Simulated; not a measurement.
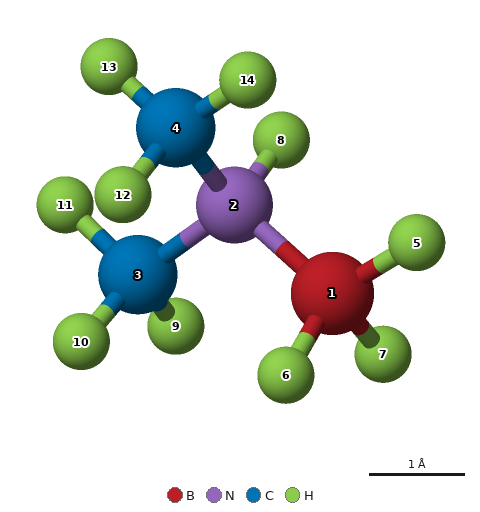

Starting structure of C₂H₁₀BN (coarse preliminary run). A ball-and-stick model, seen from a free direction.

The start comes from a force field.

Level of theory: RKS PBE-D4/def2-SVP.

Input file:
```yaml
crystal:
  periodic: [false, false, false]
  atoms:
    - {symbol: B, position_ang: [-0.765200, 0.381900, -1.120000]}
    - {symbol: N, position_ang: [0.343800, -0.011000, -0.200000]}
    - {symbol: C, position_ang: [0.456700, 0.930700, 0.912900]}
    - {symbol: C, position_ang: [0.204600, -1.365600, 0.294700]}
    - {symbol: H, position_ang: [-0.894400, -0.326300, -2.077000]}
    - {symbol: H, position_ang: [-1.850800, 0.442900, -0.541600]}
    - {symbol: H, position_ang: [-0.582800, 1.524900, -1.553400]}
    - {symbol: H, position_ang: [1.273900, 0.021900, -0.760600]}
    - {symbol: H, position_ang: [0.700000, 1.975400, 0.598900]}
    - {symbol: H, position_ang: [-0.428000, 0.951300, 1.577800]}
    - {symbol: H, position_ang: [1.337800, 0.634000, 1.590600]}
    - {symbol: H, position_ang: [-0.783800, -1.436000, 0.918600]}
    - {symbol: H, position_ang: [0.936200, -1.669400, 0.918700]}
    - {symbol: H, position_ang: [0.039100, -2.084100, -0.530800]}
basis:
  gaussian: {orbitals: def2-SVP}
hamiltonian: {xc: pbe, dispersion: d4}
relax: {f_tol: 0.03, max_steps: 200}
```

### Predict the outcome.

The atom that moves furthest after the best rigid fit is B1 (0.13 Å). By element the largest moves are B 0.13 Å, H 0.09 Å, C 0.08 Å, N 0.04 Å. Among the contacts that change: B1–N2 1.494 → 1.640 Å, C4–H13 1.008 → 1.110 Å, C4–H12 1.171 → 1.106 Å, N2–H8 1.086 → 1.031 Å. Among the angles between lasting bonds that change: N2–B1–H5 114.6° → 105.6°, H6–B1–H7 104.4° → 113.1°, N2–B1–H6 112.2° → 105.7°. The energy falls by 0.733 eV in 5 geometry steps. The largest force component goes from 5 to 0.0065 eV/Å.

History of the run:

```csv
step,"E − E(0), eV","largest force component, eV/Å"
0,0.0000,5.0230
1,-0.6134,1.7940
2,-0.6409,2.2860
3,-0.7312,0.1865
4,-0.7329,0.0428
5,-0.7331,0.0065
```

Final geometry:

```xyz
14

B    -0.8581    0.4523   -1.1791
N     0.3425   -0.0098   -0.1619
C     0.5195    0.9423    0.9574
C     0.1610   -1.3984    0.3167
H    -0.8533   -0.3736   -2.0953
H    -1.8932    0.4234   -0.5074
H    -0.5572    1.5883   -1.5541
H     1.1983    0.0165   -0.7366
H     0.7038    1.9489    0.5416
H    -0.4226    0.9746    1.5361
H     1.3562    0.6387    1.6204
H    -0.7922   -1.4498    0.8755
H     0.9978   -1.7144    0.9737
H     0.0845   -2.0684   -0.5582
```

After the run, drawn alike:

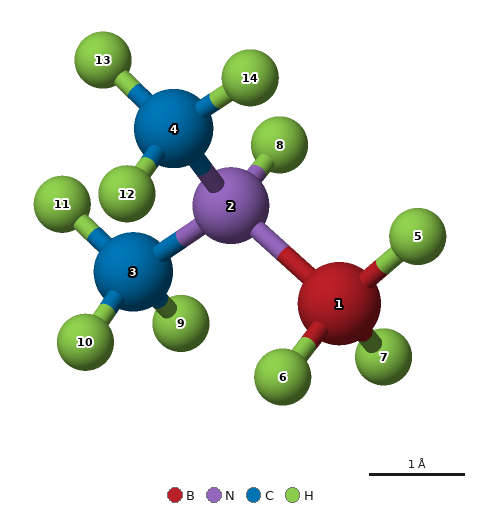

Run time: a run of the calculation behind this (14 atoms in its input) needed 8 s of wall time on 4 threads of Arm Neoverse V1. The command was `dft run in.yaml --threads 4 --pin off --events-out ev --progress --plain --max-ram 10444MiB`. The host was shared, and the program was a development build.
